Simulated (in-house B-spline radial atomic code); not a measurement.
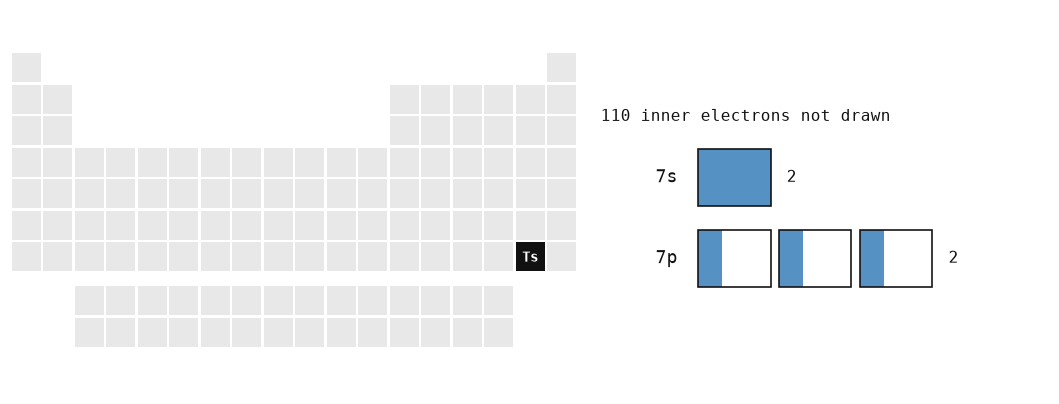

**Figure 1.** Left, the place of tennessine in the periodic table; right, the outer shells of the closed core: a box for each of the 2l + 1 orbitals, shaded by the share of the shell that is filled, with the electron count at the right.

# Run report: Ts³⁺, many-body perturbation calculation

- system: Ts³⁺, core [Rn] 5f14 6d10 7s2 7p-2.
- method: relativistic RPA (time-dependent Dirac-Hartree-Fock) and second-order many-body perturbation theory, no-pair Dirac-Coulomb, closed shell, B-spline basis (in-house B-spline radial atomic code)

### Input
```
basis_form = 2
Z = 117
core_configuration = [Rn] 5f14 6d10 7s2 7p-2
rms_radius = 6.128898200322215
mass_number = 294
speed_of_light = 137.035999084
box_radius = 14.844
lmax = 7
intervals = 62
virtual_cutoff = 342225.0
```

Hardware: 1 CPU thread, shared host.

Launched within a batch (the task file carries these settings):
```bash
python <driver script> task.json out
```

The program writes its results to a structured record and prints no log; tables and figures of this report are taken from that record.

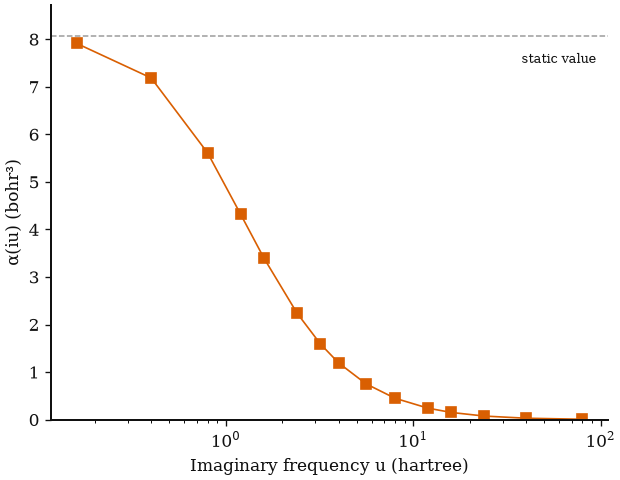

**Figure 2.** Dipole polarisability at imaginary frequency of Ts³⁺ (tennessine, Z = 117), [Rn] 5f¹⁴ 6d¹⁰ 7s² (7p₁/₂)². Relativistic RPA on Dirac–Hartree–Fock, no-pair Dirac–Coulomb, finite nucleus, computed with a B-spline radial code. The static dipole polarisability is 8.08 bohr³; α(iu) falls to half of it near u = 1.3 hartree. The Casimir–Polder integral gives C₆ = 66.7 hartree bohr⁶ for two such species.

### Results in brief

- outcome: converged
- wall time: 60 s

### Notes

To bear in mind: closed in jj coupling only; configuration taken from the isoelectronic series.
